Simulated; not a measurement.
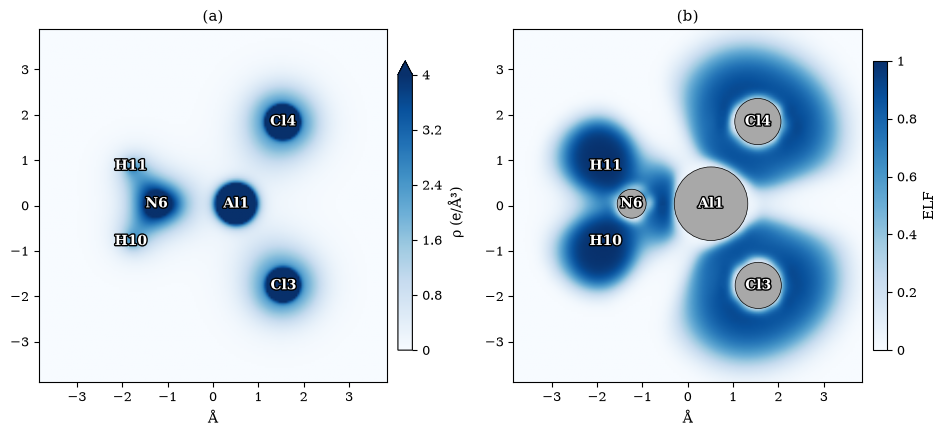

The picture shows: AlCl₂H₂N···CH₄. (a) total electron density; (b) ELF on the plane of atoms Al1, N6 and H11. Grey discs cover the atomic cores in the ELF map.

The product side of a reaction path; geometry: PBE0-D4/def2-TZVP.

Level of theory: RKS PBE0-D4/def2-TZVPP.

Input file:

```
crystal:
  periodic: [false, false, false]
  atoms:
    - {symbol: Al, position_ang: [-1.186145, -0.291744, -0.727961]}
    - {symbol: C, position_ang: [1.442513, -0.502534, 1.020669]}
    - {symbol: Cl, position_ang: [-0.230404, -1.561982, -2.076593]}
    - {symbol: Cl, position_ang: [-2.364593, -1.086458, 0.798730]}
    - {symbol: H, position_ang: [1.023657, 0.422467, 0.613909]}
    - {symbol: N, position_ang: [-1.149248, 1.438700, -0.982175]}
    - {symbol: H, position_ang: [2.158433, -0.917842, 0.313468]}
    - {symbol: H, position_ang: [1.938277, -0.263225, 1.961229]}
    - {symbol: H, position_ang: [0.660782, -1.237841, 1.221370]}
    - {symbol: H, position_ang: [-0.656333, 1.892910, -1.732844]}
    - {symbol: H, position_ang: [-1.637040, 2.107448, -0.409802]}
basis:
  gaussian: {orbitals: def2-TZVPP}
hamiltonian: {xc: pbe0, dispersion: d4}
output: {orbitals: {seedname: orbitals}}
```

Launched as:

```sh
dft run in.yaml --threads 8 --pin off --events-out ev --progress --plain --max-ram 19148MiB
```

### Read the bonding off the picture.

The plane passes through Al, Cl, N and H nuclei.
Al–N (1.75 Å): ρ at the midpoint is about 0.9 e/Å³; the ELF peaks at about 0.90 between the atoms (a short, strongly polar bond).
Al–Cl (2.08 Å): ρ is about 0.76 e/Å³ halfway; the ELF peaks at about 0.85 in the valence shell of Cl, 0.9 Å from its nucleus, and is about 0.80 at the midpoint.
N–H (1.01 Å): the density is about 2.9 e/Å³ at the midpoint; the ELF climbs to about 1 towards the hydrogen, as it does in any bond to H (a covalent bond by its length).
The ELF also peaks beside Cl3 and Cl4, away from the bonds: lone-pair regions.

The PBE0-D4/def2-TZVPP run behind this (11 atoms in its input) took 2.4 s on 8 threads of Arm Neoverse V1. The host was shared, so the time is rough. The program was a development build.
